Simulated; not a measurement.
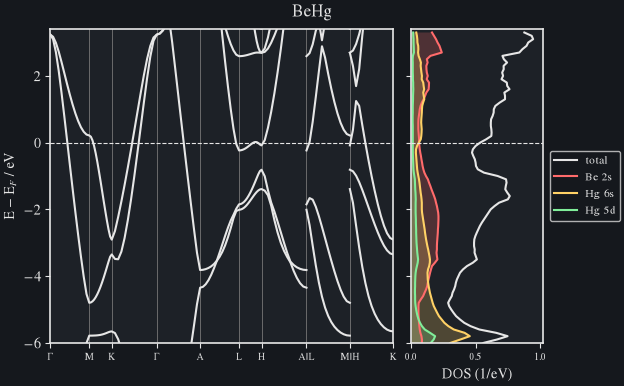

Band structure and density of states. Energies are counted from the Fermi level. The partial curves are projected on Löwdin-orthogonalised atomic shells; they sum to less than the total at higher energies, where shells without a projector contribute.

Q: Which Bravais lattice do the labels of the path belong to?

A: A hexagonal (primitive) lattice: the path Γ–M–K–Γ–A–L–H–A|L–M|H–K runs through the special points of its Brillouin zone.

System: BeHg, space group P-6m2 (No. 187), 2 atoms in the cell; a = 3.69 Å, b = 3.69 Å, c = 2.86 Å, α = 90.00°, β = 90.00°, γ = 120.00°.

Level of theory: DFT PBE, scalar-relativistic, plane waves, PAW, no spin polarisation, 18×18×20 k mesh, 420 eV cutoff, Gaussian smearing of 0.1 eV.

Q: Metal, semiconductor or insulator?

A: A metal: 2 bands cross the Fermi level along this path.

Q: What is the density of states at the Fermi level?

A: The density of states at the Fermi level is about 0.54 per eV and cell (mean within 0.25 eV), or 0.27 per atom.

The structure is an invented one, so it need not be a known or stable phase. Spin-orbit coupling is left out, which matters for Hg.

Cost: the PBE single point behind this (2 atoms in its input) needed 58 s of wall time on one thread of Arm Neoverse V2, with a peak memory of 0.5 GiB. Launch command: `dft run input.yaml --threads 1 --pin off --max-ram 2048MiB --backend cpu --events-out ev --progress --plain --runs-dir out`. The host was shared, so the time is rough. The program was a development build.
